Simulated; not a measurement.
# Binding across the interface in h-BN/1T-TaS2 heterobilayer (59 atoms), part 3 of 3

Aim: the interaction energy between the two parts of h-BN/1T-TaS2 heterobilayer (59 atoms) and its distance dependence.

Kohn-Sham DFT, PBE+D3(BJ), PAW (set soft_2), plane waves.

The cell: 16 B, 16 N, 9 Ta and 18 S. The levels lack spin–orbit coupling.

So far. Step 8 (Upper part moved by -0.3 Å): Upper part moved by -0.3 Å: the energy stands 0.246 eV above that of the reference.

### 9. Upper part moved by +0.8 Å

Another point of the curve.

input.yaml reads:

```yaml
crystal:
  lattice:
    - [10.048, 0.0, 0.0]
    - [-5.024, 8.70182, 0.0]
    - [0.0, 0.0, 18.37]
  atoms:
    - { symbol: B, position: [0.0833, 0.16698, 0.32535] }
    - { symbol: "N", position: [0.16658, 0.08364, 0.3232] }
    - { symbol: B, position: [0.08328, 0.41698, 0.32774] }
    - { symbol: "N", position: [0.16662, 0.33361, 0.3261] }
    - { symbol: B, position: [0.08325, 0.66706, 0.32703] }
    - { symbol: "N", position: [0.16657, 0.58371, 0.32774] }
    [... 47 atom lines left out ...]
    - { symbol: Ta, position: [0.34723, 0.52202, 0.63367] }
    - { symbol: S, position: [0.45891, 0.74415, 0.54979] }
    - { symbol: S, position: [0.56978, 0.63314, 0.71752] }
    - { symbol: Ta, position: [0.34737, 0.85433, 0.63343] }
    - { symbol: S, position: [0.45912, 0.07775, 0.55043] }
    - { symbol: S, position: [0.56977, 0.96651, 0.7173] }
kpoints:
  mp_grid: { grid: [3, 3, 1] }
hamiltonian:
  xc: pbe
  dispersion: d3bj
scf:
  occupations: { method: gaussian, width: 0.05 }
output:
  forces: true
  eigenvalues: true
```

Started as:

```sh
dft run input.yaml --threads 8 --pin off --max-ram 15872MiB --backend cpu --events-out ev --progress --plain --runs-dir out
```

Numbers of over 12 decimals in the logs are rounded to 6 here.

Log:

```text
[...]
Crystal: 59 atoms, lattice volume = 1606.197 Å³
Basis set: ecut = 420 eV, 31333 PW (Γ), exchange–correlation on 144×144×250 points (8 copies of the dense FFT grid, shifted against one another)
Bands: 236, of which v1, the nominal top of the filled ones, is band 177 counted from 1 (176 counted from 0)
Symmetry: 1 space group operations
[...]
k-points: 5 of 9 (time reversal used)
[...]
SCF iter   1: F=—  HF=-114345.516860 eV  |F-HF|=—  |Δ(HF+E_count)|=         —  Δρ=2.48e-3  dr2=3.86e-1  ethr=1.77e-3  ⟨swp⟩=7.0  Hψ=5492  notcnv=0  defer=142
[...]
SCF iter   5: F=—  HF=-114345.496052 eV  |F-HF|=—  |Δ(HF+E_count)|=   2.64e-4  Δρ=1.76e-4  dr2=8.01e-4  ethr=1.10e-6  ⟨swp⟩=2.0  Hψ=1627  notcnv=0  defer=70
[...]
SCF iter   9: F=—  HF=-114345.494822 eV  |F-HF|=—  |Δ(HF+E_count)|=   1.08e-6  Δρ=3.07e-6  dr2=2.94e-7  ethr=3.05e-10  ⟨swp⟩=2.2  Hψ=1630  notcnv=0  defer=76
SCF iter  10: F=-114345.494822 eV  HF=-114345.494822 eV  |F-HF|=2.40e-9  |Δ(HF+E_count)|=   3.75e-7  Δρ=1.17e-6  dr2=3.47e-8  ethr=2.83e-11  ⟨swp⟩=14.6  Hψ=4937  notcnv=0
SCF 1 converged in 10 iterations: F = -114345.494822 eV  dr2 = 3.47e-8
[...]
SCF converged after 10 iterations
Free energy (F): -114345.494822 eV
[...]
Internal energy: -114345.459067 eV  (E = F + TS)
E sigma→0 (E₀):  -114345.476945 eV
Entropy (-TS):   -0.035755 eV (-0.606 meV/atom)
Fermi energy:    1.823088 eV
[...]
Σ components = -114345.494822   (vs F -114345.494822, Δ=0.00e0)
--- Forces (eV/Å), atoms counted from 1 ---
  atom   1  B     -0.00074114    -0.00565936     0.00979927
  atom   2  N     -0.01736711     0.00502836     0.08645082
  atom   3  B     -0.00512923     0.00056045    -0.01185596
  atom   4  N     -0.03083496     0.01650793     0.05441902
[...]
atom  59  S      0.00109706     0.00239313    -0.00328331
  max |Σ_I F_I| component: 1.84e-4 eV/Å
--- Band table (eV; the first three rows and the last of 5) ---
[...]
```

It took 39 s on 8 threads of Arm Neoverse V1, shared host; peak memory 7.5 GiB.

Upper part moved by +0.8 Å: the energy stands 0.562 eV above that of the reference.

### 10. Upper part moved by +1.6 Å

Another point of the curve.

Input and log are left out; they have the form of those shown for this kind of step.

The job ended after 41 s (8 threads of Arm Neoverse V1, shared host; peak memory 7.5 GiB; 5.4 min of CPU time).

Upper part moved by +1.6 Å: the energy stands 1.07 eV above that of the reference.

### 11. Upper part moved by +3 Å

Another point of the curve.

Input and log are left out; they have the form of those shown for this kind of step.

Run time: 40 s. Hardware: 8 threads of Arm Neoverse V1, shared host; peak memory 7.5 GiB; 5.3 min of CPU time.

Upper part moved by +3 Å: the energy stands 1.43 eV above that of the reference.

### 12. Interaction energy

Whole cell less its two parts, each frozen at the geometry of the whole and solved in the same cell with the same functional, so that energy zeros cancel. The upper part is 'layer 2' and the lower part 'layer 1'. The nearest atoms of the two parts stand 3.30 Å apart. The face is 87.44 Å².

| functional | interaction energy (eV) | of it, the added dispersion term (eV) | per area (meV/Å²) | per area (J/m²) | per atom of the upper part (meV) |
| --- | --- | --- | --- | --- | --- |
| PBE+D3(BJ) | -1.732 | -2.047 | -19.8 | -0.32 | -64.2 |

### 13. Energy against separation

The upper part is moved rigidly along the normal from its place in the reference.

```csv
shift (Å),energy change (eV),per area (meV/Å²),share of the binding lost (%)
-0.3,0.246,2.81,-
+0.0,0.000,0.00,-
+0.3,0.144,1.65,8
+0.8,0.562,6.43,32
+1.6,1.068,12.21,62
+3.0,1.428,16.33,82
```

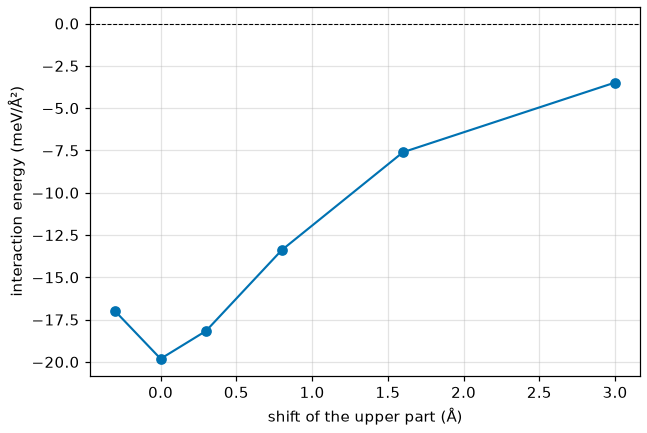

Interaction energy against the shift of the upper part; zero is the parts apart.

### 14. Levels of whole and parts

| cell | gap (eV) | vacuum level at the upper face, over the highest filled level, or over E_F where no gap is given (eV) | moment (μB) |
| --- | --- | --- | --- |
| whole | - | - | no spin |
| lower part | 4.66 | 5.82 | no spin |
| upper part | - | 5.12 | no spin |

A dash marks a cell without a clear gap, or without a flat potential in the vacuum.

### 15. Findings

The parts bind with 19.8 meV/Å² (1.73 eV for the cell) at the level PBE+D3(BJ), the size of van der Waals binding between sheets. The added dispersion term contributes -2.047 eV, the functional itself 0.314 eV. The curvature over ±0.3 Å is 0.79×10²⁰ N/m³, and the energy rises faster on the near side. At +3.0 Å, 82 % of the binding is lost; the shift also narrows the vacuum to the periodic image.

Caveats: The parts are frozen, so the energy of their deformation isn't counted. No correction is made for dipoles across the vacuum, and the parts also feel their periodic images through it. The slab bears a dipole and has periodic images along its normal, so a spurious field crosses the vacuum. The electron count is odd and the run has no spin polarisation.

The DFT runs together took 7.9 min of wall time.

[Logs are printed without paths, hosts, clocks, repeated set-up lines and the standing remarks that a program may print on its own settings, such as how far it seeks lower states.]

[Hosts, paths, dates, database ids (printed as entryN), source tags and the programs' standing remarks are cut or masked in the printed files.]
